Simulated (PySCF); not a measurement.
# H6N4W (WN(NH2)3): what the fields show

```json
{"atom": "W", "x (Å)": "0.0110", "y (Å)": "-0.0301", "z (Å)": "0.3075"}
{"atom": "N", "x (Å)": "0.0630", "y (Å)": "-0.1993", "z (Å)": "1.9863"}
{"atom": "N", "x (Å)": "1.9130", "y (Å)": "-0.0016", "z (Å)": "-0.2175"}
{"atom": "H", "x (Å)": "2.7090", "y (Å)": "-0.0817", "z (Å)": "0.4221"}
{"atom": "H", "x (Å)": "2.2467", "y (Å)": "0.0923", "z (Å)": "-1.1841"}
{"atom": "N", "x (Å)": "-0.9411", "y (Å)": "1.6762", "z (Å)": "0.0285"}
{"atom": "H", "x (Å)": "-1.1428", "y (Å)": "2.0820", "z (Å)": "-0.8931"}
{"atom": "H", "x (Å)": "-1.3052", "y (Å)": "2.2859", "z (Å)": "0.7666"}
{"atom": "N", "x (Å)": "-0.9839", "y (Å)": "-1.6236", "z (Å)": "-0.2965"}
{"atom": "H", "x (Å)": "-1.3598", "y (Å)": "-2.3600", "z (Å)": "0.3083"}
{"atom": "H", "x (Å)": "-1.1995", "y (Å)": "-1.8323", "z (Å)": "-1.2788"}
```

Geometry: BP86-D3(BJ)/def2-SVP; core potentials replace the inner electrons of W.

Method: DFT single point, gas phase, functional B3LYP in PySCF 2.14.0, density-fitted response routines.

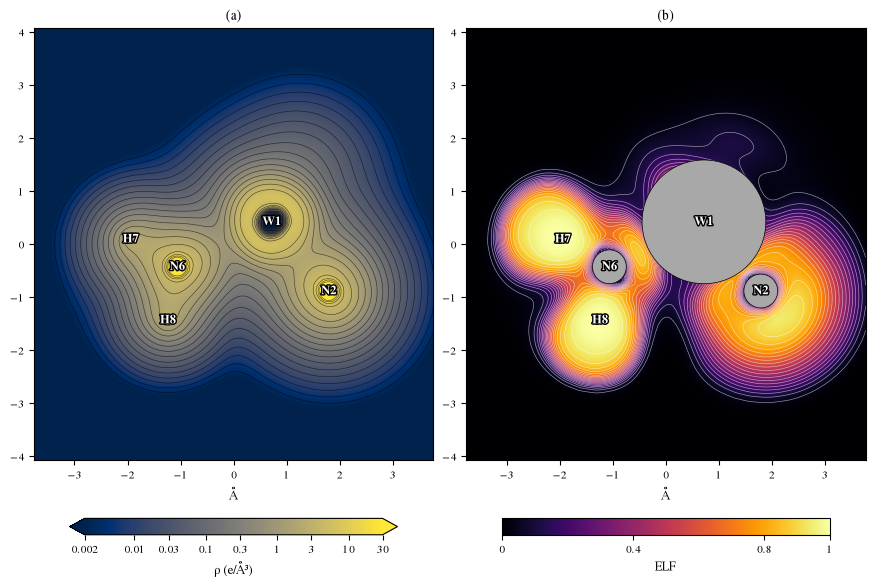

Figure 1. (a) electron density; (b) ELF on the plane of atoms W1, N6 and H7. Grey discs cover the atomic cores in the ELF map.

**Read the bonding off the picture.**

- The plane passes through W, N and H nuclei.
- W–N (1.69 Å): the density is about 2.1 e/Å³ at the midpoint; the ELF peaks at about 0.80 in the valence shell of N, 0.6 Å from its nucleus, and is about 0.45 at the midpoint.
- N–H (1.02 Å): ρ at the midpoint is about 2.7 e/Å³; the ELF climbs to about 1 towards the hydrogen, as it does in any bond to H; an ordinary covalent bond to hydrogen.

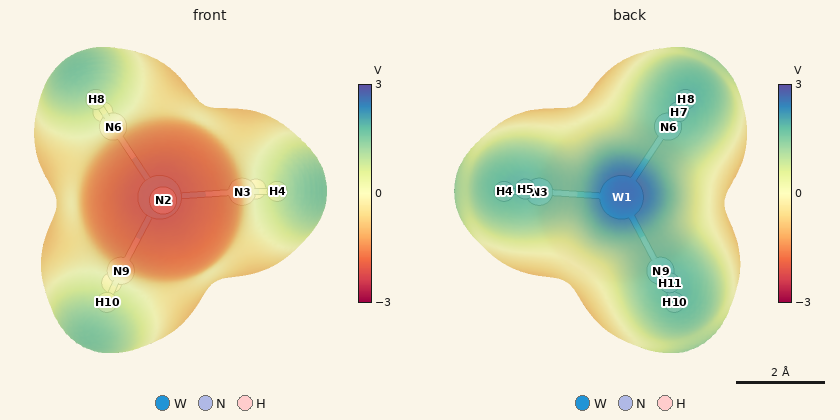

Figure 2. The electrostatic potential painted on the density surface at 0.002 e/bohr³, seen from the front and from behind; the colour scale runs from red (negative) to blue (positive).

**Which sites attract a positive test charge, and which a negative one?**

A positive charge is drawn to the negative regions and a negative charge to the positive ones. The most negative region (about −2.0 V) lies over N2, the most positive (about +2.6 V) over W1. N2 is a likely acceptor of a hydrogen bond.

Timing: the PySCF run behind this (11 atoms in its input) needed 10 s (wall time) on one thread of Arm Neoverse V1, with a peak memory of 0.55 GiB. The host was shared, so the time is rough.
